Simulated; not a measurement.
## Electronic structure of CH4Cl2Ge (SMILES [CH3][GeH]([Cl])[Cl]) in real space

Input

```
crystal:
  periodic: [false, false, false]
  atoms:
    - {symbol: C, position_ang: [-0.638270, -0.638456, 0.838748]}
    - {symbol: Cl, position_ang: [2.028695, 0.611866, -0.746862]}
    - {symbol: Cl, position_ang: [-1.242455, 1.568235, -1.601675]}
    - {symbol: Ge, position_ang: [0.046469, 1.003185, 0.055101]}
    - {symbol: H, position_ang: [0.019110, -0.957997, 1.660635]}
    - {symbol: H, position_ang: [-1.655449, -0.469161, 1.221415]}
    - {symbol: H, position_ang: [-0.664006, -1.420180, 0.066863]}
    - {symbol: H, position_ang: [0.157564, 2.217851, 0.988940]}
basis:
  gaussian:
    orbitals: def2-TZVPD
magnetization:
  spin_polarized: false
  initial_magnetization: 0
hamiltonian:
  xc: {name: PBE0}
output: {forces: true, orbitals: {seedname: orbitals}}
```

Launched as:

```sh
dft run input.yaml --threads 2 --pin off --max-ram 4350MiB --events-out events.jsonl --progress --plain --runs-dir runs
```

Geometry: B3LYP-D3(BJ)/def2-SVP.

Method: isolated molecule in a Gaussian basis; Kohn-Sham density functional theory, functional PBE0.

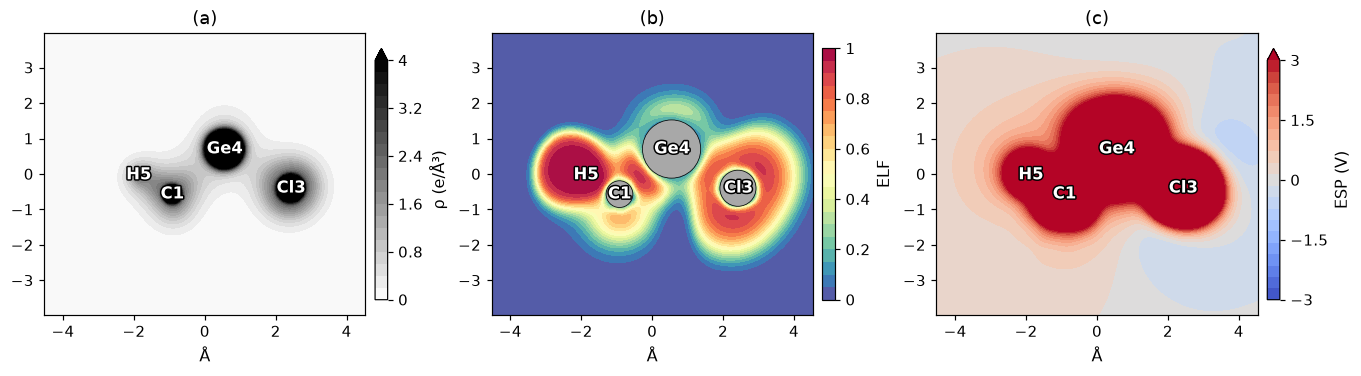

Figure 1. (a) total electron density; (b) electron localisation function; (c) molecular electrostatic potential on the plane of atoms C1, Ge4 and Cl3. Grey discs cover the atomic cores in the ELF map.

### What does the map show?

The section cuts through C, Cl, Ge and H sites.
C–Ge (1.94 Å): ρ is about 0.9 e/Å³ halfway; the ELF peaks at about 0.90 between the atoms (a covalent bond).
Ge–Cl (2.17 Å): ρ is about 0.76 e/Å³ halfway; the ELF peaks at about 0.85 in the valence shell of Cl, 0.9 Å from its nucleus, and is about 0.70 at the midpoint.
C–H (1.10 Å): ρ at the midpoint is about 1.9 e/Å³; the ELF climbs to about 1 towards the hydrogen, as it does in any bond to H: an ordinary covalent bond to hydrogen.
The ELF also peaks beside Cl3, away from the bonds: lone-pair regions.
In this plane, outside the dense part of the molecule, the potential is most negative (−0.6 V) near Cl3.

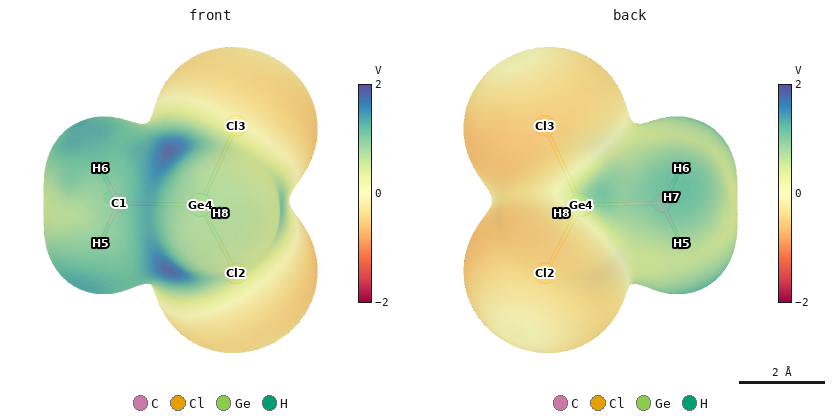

Figure 2. The molecular electrostatic potential painted on the density surface at 0.002 e/bohr³, seen from the front and from behind; the colour scale runs from red (negative) to blue (positive).

### Which sites attract a positive test charge, and which a negative one?

A positive charge is drawn to the negative regions and a negative charge to the positive ones. The most negative region (about −0.6 V) lies over Cl2 and Cl3, the most positive (about +1.8 V) over Ge4.

### How polar is the molecule by this calculation?

Its dipole moment is 2.80 D.

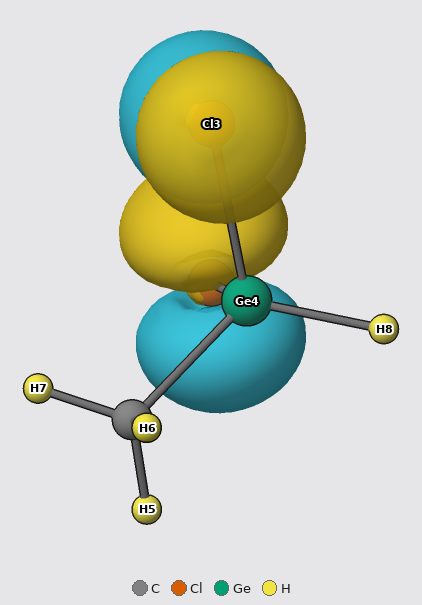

Figure 3. The HOMO−1 at ±0.15 Å⁻³ᐟ² (yellow and cyan are the two phases), seen at an oblique angle.

### What is the character of this orbital?

It lies mainly on Cl2 (about 45 %) and Cl3 (about 45 %); largely a combination of lone pairs on Cl2 and Cl3. Its energy is −9.03 eV.

The run behind this (8 atoms in its input) needed 5.1 s of wall time on 2 threads of Intel Xeon 6975P-C (Granite Rapids). The host was shared with other jobs. The program was a development build.
